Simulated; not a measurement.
# CFGeO (SMILES O=[C]=[Ge][F]) (doublet): what the fields show

Input file:

```
crystal:
  periodic: [false, false, false]
  atoms:
    - symbol: C
      position_ang: [1.073394, -0.550248, 2.123643]
    - symbol: F
      position_ang: [0.739809, 1.362220, 0.158776]
    - symbol: Ge
      position_ang: [1.698829, -0.124151, 0.226218]
    - symbol: O
      position_ang: [0.859876, -0.981509, 3.168836]
basis:
  gaussian:
    orbitals: def2-TZVPD
magnetization:
  spin_polarized: true
  initial_magnetization: 1
hamiltonian:
  xc: pbe0
output: {forces: true, orbitals: {seedname: orbitals}}
```

Command:

```sh
dft run input.yaml --threads 1 --pin off --max-ram 2610MiB --events-out events.jsonl --progress --plain --runs-dir runs
```

Geometry: r2SCAN-D4/def2-SVP.

The calculation used an electronic-structure code, isolated molecule in a Gaussian basis; Kohn-Sham density functional theory, functional PBE0.

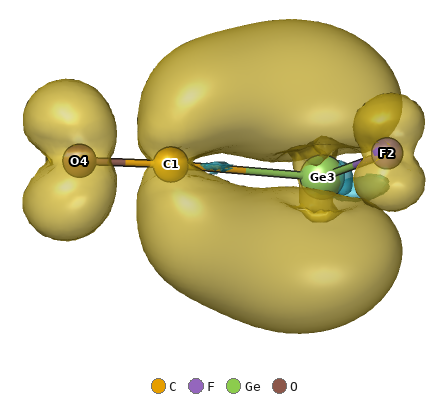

Figure 1. Isosurfaces of the spin density (α minus β) at +0.015 (yellow) and −0.015 e/Å³ (cyan), seen from one side.

Where is the unpaired spin?

Answer. The unpaired spin (1 electron) lies mostly on Ge3 (about 0.6), C1 (about 0.3) and O4 (about 0.1), in electrons by Hirshfeld's partition.

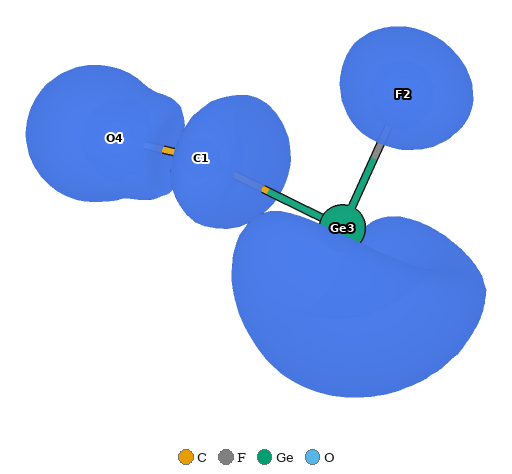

Figure 2. Isosurface of the ELF at 0.75 (blue), seen at a tilt. Core shells and regions of very low density are left out.

Describe the localisation domains.

Answer. At this value the surface marks out one lobe of the valence shell of C pointing towards Ge (polar bonds), one region on O in which the atom's valence shell and bonds are merged, one lobe on Ge, pointing away from the bonds (non-bonding electrons) and one region wrapped around F (its valence shell). Along the contacts the grid gives the following. C–O (1.15 Å): the ELF peaks at about 0.85 between the atoms (a multiple bond). Ge–F (1.77 Å): the ELF peaks at about 0.80 in the valence shell of F, 0.5 Å from its nucleus, and is about 0.25 at the midpoint.

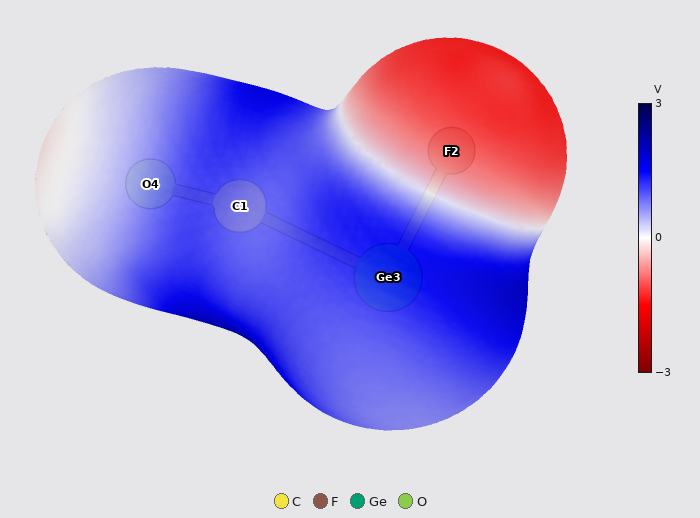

Figure 3. The electrostatic potential painted on the density surface at 0.004 e/bohr³, seen at a tilt; the colour scale runs from red (negative) to blue (positive).

Describe the electrostatic potential map.

Answer. The most negative region (about −1.3 V) lies over F2, the most positive (about +2.4 V) over C1 and Ge3.

Timing: the run behind this (4 atoms in its input) needed 6.9 s of wall time on one thread of Intel Xeon 6975P-C (Granite Rapids). The host was shared with other jobs. The program was a development build.
